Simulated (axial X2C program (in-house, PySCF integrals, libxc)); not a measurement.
## Run report: YCa, relativistic diatomic calculation

System: YCa, single determinant with M_S = 1/2 and |Λ| = 0.
Method: HF, spin-free X2C-1e, Y dyall-cv3z, Ca dyall-cv3z (cores contracted) (axial X2C program (in-house, PySCF integrals, libxc)).

### Input
```
{"zs": [39, 20], "q": 0, "bas": ["dyall-cv3z", "dyall-cv3z"], "levels": ["PBE0", "HF", "LDA"], "cc": true, "r0": 3.34, "thr": -1.0, "nmax": 90, "npts": 10, "nst": 2, "ntry": 6}
```

The line is the task of a batch: nuclear charges, charge, bases, the levels to run, a first guess of the distance and further settings. This report covers HF without spin-orbit coupling. The log is that of the reference distance 3.134 Å.

Hardware: 1 thread of Arm Neoverse V2, 24 GiB of memory available, shared host.

The run was one of a batch that the task file lists, launched with:
```bash
python <driver script> task.json out
```

### The program's output
```
spin-free X2C-1e  HF
basis functions 266  fitting functions 1078  grid points 5806
iter        total energy     max residual
   1      -4062.562259275     3.85e-01
   2      -4062.594653706     9.46e-03
   3      -4062.600425068     4.59e-02
   4      -4062.602913604     2.46e-02
   5      -4062.603628399     2.42e-03
   6      -4062.604008052     9.25e-03
   7      -4062.604144299     6.36e-03
   8      -4062.604221867     8.04e-04
   9      -4062.604241685     1.32e-03
  10      -4062.604246907     8.04e-04
  11      -4062.604247977     1.07e-04
  12      -4062.604248181     1.00e-04
  13      -4062.604248210     5.71e-05
  14      -4062.604248215     6.99e-06
  15      -4062.604248216     6.46e-06
  16      -4062.604248216     4.02e-06
  17      -4062.604248216     4.84e-07
converged
one-electron -5868.42330015  Coulomb 1818.13757666  exact exchange -144.02185099  xc functional 0.00000000  nuclear repulsion 131.70332627
correlated 5  virtual 363  natural virtual 90  E(MP2) -0.034345545  MP2 remainder -0.001257104
iter   CCSD correlation   residual
   1     -0.041962094   1.44e-01
   2     -0.050120256   8.52e-02
   3     -0.052514125   3.91e-02
   4     -0.053727746   2.05e-02
   5     -0.053914998   1.21e-02
   6     -0.054112646   6.73e-03
   7     -0.054166031   3.20e-03
   8     -0.054141966   1.43e-03
   9     -0.054147884   6.76e-04
  10     -0.054150593   3.35e-04
  11     -0.054152686   1.37e-04
  12     -0.054151753   7.42e-05
  13     -0.054152067   3.89e-05
  14     -0.054152447   2.03e-05
  15     -0.054152583   9.66e-06
  16     -0.054152463   4.98e-06
  17     -0.054152387   2.05e-06
  18     -0.054152370   8.67e-07
(T) -0.00325501356563962  T1 0.1084  D1 0.1957  max T2 0.073
```

### The points of the curve

| R (Å) | E (hartree) | dipole (D; origin at the first atom, positive when the second is positive) | highest filled (eV) | lowest empty (eV) |
| --- | --- | --- | --- | --- |
| 2.946 | −4062.597973 | −1.15 | −5.16 | 0.22 |
| 3.040 | −4062.601905 | −1.05 | −5.22 | 0.19 |
| 3.134 | −4062.604248 | −0.92 | −5.28 | 0.16 |
| 3.244 | −4062.605299 | −0.73 | −5.36 | 0.12 |
| 3.353 | −4062.604865 | −0.50 | −5.43 | 0.08 |

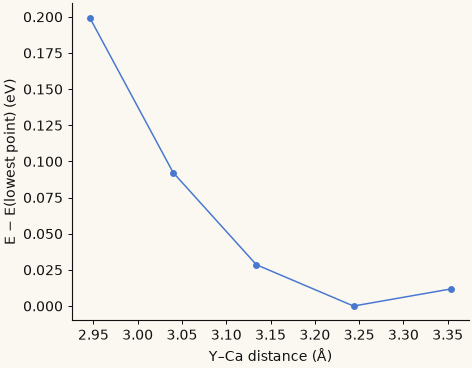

Fig. 1: Energy at 5 bond lengths, for one set of occupations held fixed; the line joins the points. The lowest point is at 3.24 Å; the points are too few or too rough near it for spectroscopic constants. The lowest point lies 0.16 eV below Y + Ca.

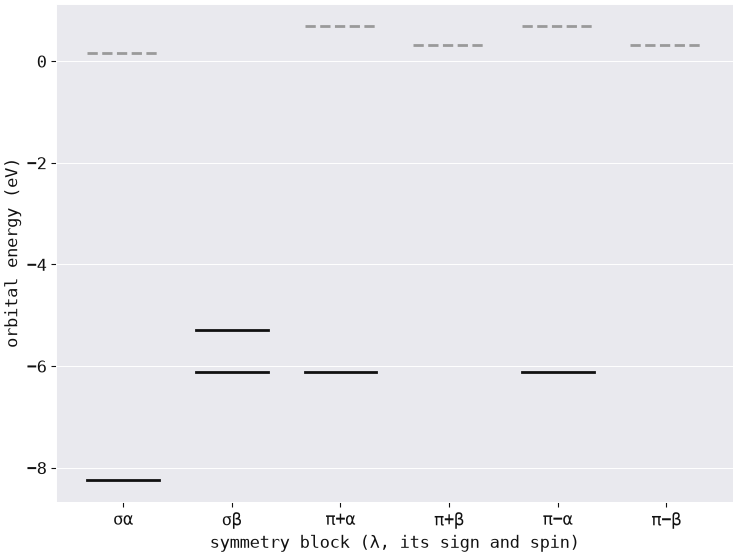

Fig. 2: Orbital energies near the frontier at 3.13 Å, filled (solid) and empty (dashed); a label such as π−α means λ = −1 and α spin. The highest filled orbital (σβ; 36 % Ca s, 29 % Ca p) lies at −5.28 eV, the lowest empty one (σα; 44 % Y p, 26 % Ca p) at 0.16 eV.

### Key numbers

```tsv
quantity	value
outcome	converged
largest ⟨S²⟩ along the curve	2.30
wall time	7 s
peak memory	0.69 GiB
```

### Remarks

Hartree–Fock lacks correlation, so it usually binds too weakly. ⟨S²⟩ reaches 2.30 where a pure state of this multiplicity has 0.75, so the determinant is spin-contaminated. Limits: 5 of the 10 points asked for were kept.
